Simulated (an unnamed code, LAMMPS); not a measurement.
## Atom list for Liquid Li2CO3 at 1100 K (114 atoms)

This is the geometry as built. Method: Kohn-Sham DFT, r2SCAN, PAW (set soft_2), plane waves (unnamed code); cutoff 500 eV, Γ point, fermi-dirac smearing of 0.025 eV; density 1.79 g/cm³.

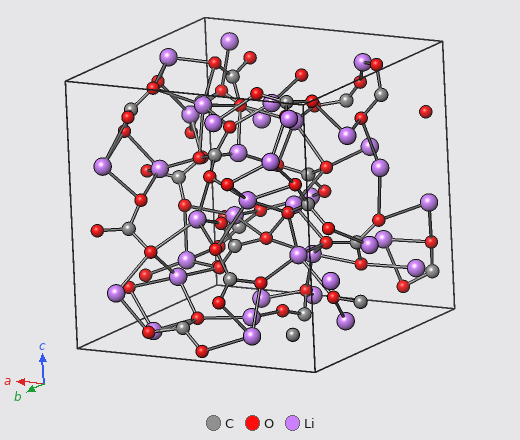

The structure (carbon grey, oxygen red, lithium purple). Bonds to atoms that aren't drawn are left out. Some periodic images of atoms are drawn too.

Cell vectors (Å):

```
10.916 0.000 0.000
0.000 10.916 0.000
0.000 0.000 10.916
```

Positions (Å):

```
1 C 9.770 7.884 9.137
2 O 10.378 7.450 8.099
3 O 9.300 8.926 9.115
4 O 9.162 7.133 9.889
5 C 10.606 1.097 7.747
6 O 10.697 1.792 6.675
7 O 9.543 1.254 8.343
8 O 0.693 0.381 8.071
9 C 2.582 7.884 10.083
10 O 3.794 8.112 10.370
11 O 2.055 6.796 9.904
12 O 1.994 8.971 9.801
13 C 4.432 9.748 3.129
14 O 5.067 9.702 4.282
15 O 4.440 10.679 2.389
16 O 3.653 8.703 2.796
17 C 2.031 7.513 5.875
18 O 1.081 7.602 4.987
19 O 2.102 8.297 6.855
20 O 3.114 7.274 5.375
21 C 0.109 7.004 1.939
22 O 1.314 7.064 2.032
23 O 10.693 5.805 1.798
24 O 10.180 7.968 1.862
25 C 0.941 0.016 1.453
26 O 1.986 0.558 0.869
27 O 10.664 0.285 0.833
28 O 0.805 0.215 2.706
29 C 4.466 4.102 0.354
30 O 4.238 3.884 10.085
31 O 4.919 3.146 1.064
32 O 4.728 5.336 0.770
33 C 6.349 7.306 7.444
34 O 5.962 8.403 6.855
35 O 5.843 6.896 8.542
36 O 7.440 6.687 7.088
37 C 4.784 2.807 5.726
38 O 4.585 1.941 4.851
39 O 3.667 3.245 6.219
40 O 5.930 3.227 6.102
41 C 7.489 3.768 9.706
42 O 7.662 4.788 10.490
43 O 7.318 2.652 10.228
44 O 7.087 3.944 8.601
45 C 6.752 9.677 0.919
46 O 5.754 9.947 0.113
47 O 6.858 8.339 0.988
48 O 7.965 10.299 0.782
49 C 9.646 4.668 5.623
50 O 10.803 5.139 5.893
51 O 8.999 3.877 6.308
52 O 9.193 5.053 4.604
53 C 2.041 3.879 3.454
54 O 1.385 3.205 4.257
55 O 2.246 3.273 2.407
56 O 2.798 4.965 3.633
57 C 8.495 2.116 3.097
58 O 8.830 3.175 2.512
59 O 9.495 1.528 3.274
60 O 7.494 2.092 3.852
61 C 0.582 3.918 9.615
62 O 1.486 4.035 8.607
63 O 0.855 3.725 10.778
64 O 10.461 4.568 9.436
65 C 4.188 0.614 8.275
66 O 3.366 0.857 9.159
67 O 5.291 1.245 8.109
68 O 3.744 10.773 7.300
69 C 9.240 9.352 4.667
70 O 10.279 10.042 4.662
71 O 8.271 9.353 3.803
72 O 8.944 8.804 5.734
73 C 6.498 5.824 3.375
74 O 5.608 4.873 3.542
75 O 6.731 6.418 4.417
76 O 7.190 5.923 2.450
77 Li 0.225 9.027 3.260
78 Li 2.718 1.427 6.713
79 Li 5.941 0.774 4.230
80 Li 8.823 8.508 0.333
81 Li 2.742 0.649 2.749
82 Li 9.361 5.507 10.745
83 Li 7.527 6.066 9.084
84 Li 5.764 1.200 0.328
85 Li 4.447 5.923 9.411
86 Li 9.240 6.768 6.498
87 Li 1.561 5.802 0.736
88 Li 4.998 7.286 0.945
89 Li 9.217 10.575 2.327
90 Li 0.993 10.398 10.137
91 Li 5.097 3.167 7.957
92 Li 8.975 5.444 2.481
93 Li 9.885 3.147 7.801
94 Li 9.146 1.128 10.368
95 Li 4.103 3.878 2.795
96 Li 10.232 9.488 7.153
97 Li 3.631 9.599 0.837
98 Li 5.209 9.195 9.306
99 Li 7.977 7.831 2.460
100 Li 6.667 8.336 5.044
101 Li 4.147 5.056 5.080
102 Li 2.379 2.230 10.380
103 Li 0.130 2.598 2.267
104 Li 0.911 6.115 8.434
105 Li 0.236 1.208 4.604
106 Li 2.245 9.875 8.144
107 Li 7.595 1.506 7.419
108 Li 3.000 6.803 3.544
109 Li 0.274 5.850 3.969
110 Li 7.562 3.976 4.088
111 Li 3.932 8.950 6.206
112 Li 6.602 3.805 0.735
113 Li 1.112 3.381 6.456
114 Li 6.779 4.784 6.896
```

Q: Give the force on every atom.

Columns: atom, fx, fy, fz (forces in eV/Å).

```
1 0.844 -6.223 -4.923
2 2.517 -1.193 -0.822
3 -2.308 14.160 -0.052
4 -1.312 -6.430 5.742
5 3.347 -0.302 -2.495
6 1.724 0.925 -1.978
7 -3.659 -0.149 3.503
8 -0.275 -1.057 1.124
9 0.068 2.995 -1.646
10 3.262 -1.493 1.619
11 -0.667 -3.373 0.609
12 -2.390 1.672 -0.030
13 -0.840 -7.062 5.286
14 -0.123 0.550 -1.130
15 0.375 5.817 -3.490
16 1.069 0.546 -0.636
17 -2.466 5.148 -3.408
18 -2.357 -1.588 0.266
19 -1.378 1.044 3.967
20 6.662 -4.392 -1.534
21 -1.586 0.198 -1.691
22 5.245 3.900 1.223
23 -4.184 -3.855 -0.325
24 -0.540 0.809 0.765
25 -3.240 8.502 -0.951
26 0.524 -2.930 -0.464
27 1.259 -2.909 -1.112
28 1.916 -2.827 1.788
29 3.460 2.366 0.584
30 -1.917 0.056 -3.662
31 -0.497 -2.066 1.940
32 -1.513 -0.312 -0.372
33 1.988 2.236 -0.903
34 -0.334 -1.741 0.905
35 -1.692 -0.320 1.070
36 -0.812 -0.508 0.017
37 -1.006 -0.872 -1.050
38 1.098 -1.723 -1.723
39 -0.387 1.738 2.494
40 -0.100 0.672 0.763
41 -1.308 0.680 4.542
42 1.149 0.779 0.365
43 1.232 -4.045 2.086
44 -1.182 1.426 -7.471
45 3.050 -3.551 -7.185
46 -0.142 3.058 1.739
47 0.205 1.059 2.841
48 -3.071 0.266 2.067
49 3.489 -0.798 2.904
50 2.039 -0.366 2.052
51 -1.915 -2.161 3.320
52 -3.959 3.185 -8.822
53 2.665 0.090 0.457
54 -2.921 0.077 4.384
55 0.714 -1.234 -5.197
56 -1.832 -0.692 1.303
57 -1.200 5.420 2.014
58 -2.254 5.965 -4.473
59 7.239 -9.474 1.860
60 -3.331 -1.714 0.175
61 2.646 4.212 -3.142
62 -0.748 -2.388 0.392
63 3.061 -3.659 4.384
64 -4.938 0.754 -2.343
65 0.608 0.930 -2.824
66 -1.339 0.661 3.158
67 0.864 -0.269 0.601
68 0.163 -1.178 -0.631
69 -2.644 1.067 1.558
70 2.162 1.202 -1.944
71 0.740 0.070 -2.878
72 -0.533 -2.609 3.618
73 -5.494 -3.240 6.921
74 -1.156 -1.145 -0.904
75 0.468 4.238 3.842
76 5.582 0.936 -9.184
77 0.836 0.121 0.752
78 0.421 -0.120 -0.037
79 0.054 0.025 -0.158
80 0.036 0.184 -0.771
81 0.266 0.569 -0.340
82 0.616 -0.270 -0.348
83 0.343 0.442 -0.048
84 -0.214 0.267 -0.288
85 -0.303 -0.013 0.671
86 0.369 0.957 0.035
87 0.255 -0.969 -0.566
88 0.188 -0.299 -0.058
89 -0.046 0.541 0.318
90 -0.450 0.512 -0.110
91 -0.025 -0.290 0.701
92 -0.109 -1.347 0.580
93 -0.383 1.156 -0.121
94 -0.154 -0.315 0.213
95 1.148 0.080 -0.720
96 -0.087 -1.171 -0.060
97 0.108 0.170 0.069
98 0.021 -0.653 0.088
99 -0.311 0.120 0.821
100 0.323 0.009 -0.118
101 -0.092 0.434 -0.181
102 0.360 0.269 -0.031
103 -0.407 0.068 -0.065
104 -0.550 -0.005 -0.199
105 -1.191 -0.284 -0.307
106 -0.261 -0.394 -0.568
107 -0.390 0.386 0.142
108 -0.369 1.115 -0.096
109 0.278 0.048 1.396
110 -0.202 -0.334 0.243
111 0.511 -0.162 -0.233
112 0.663 0.430 1.267
113 -0.156 1.244 -0.305
114 1.022 -0.085 -0.428
```

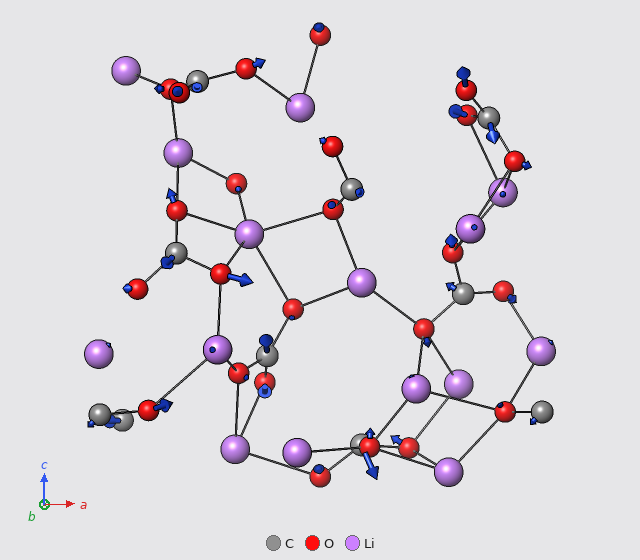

The forces as arrows, the longest 14.3 eV/Å. Drawn is a slice 4 Å thick, seen along the normal of the ac plane. Bonds to atoms that aren't drawn are left out.

The force components of 2.5 eV/Å r.m.s. hold both thermal displacement and the mismatch between the potential that made the cell and DFT. The network of bonds at the start is that of the classical potential that made the cell, and needn't be the one that DFT or experiment would give. Only the Γ point is sampled, in a cell whose shortest periodic width is 11 Å.

The r.m.s. force component is 2.51 eV/Å; the longest force, 14.3 eV/Å, acts on O3.

Measured cost: 44 s on 4 threads of Arm Neoverse V1, shared host (unnamed code, SCF, r2SCAN, Li2CO3, 114 atoms, k-mesh 1×1×1, cutoff 500 eV).

[Logs are printed without paths, hosts, clocks, repeated set-up lines and the standing remarks that a program may print on its own settings, such as how far it seeks lower states.]

[Hosts, paths, dates, database ids (printed as entryN), source tags and the programs' standing remarks are cut or masked in the printed files.]
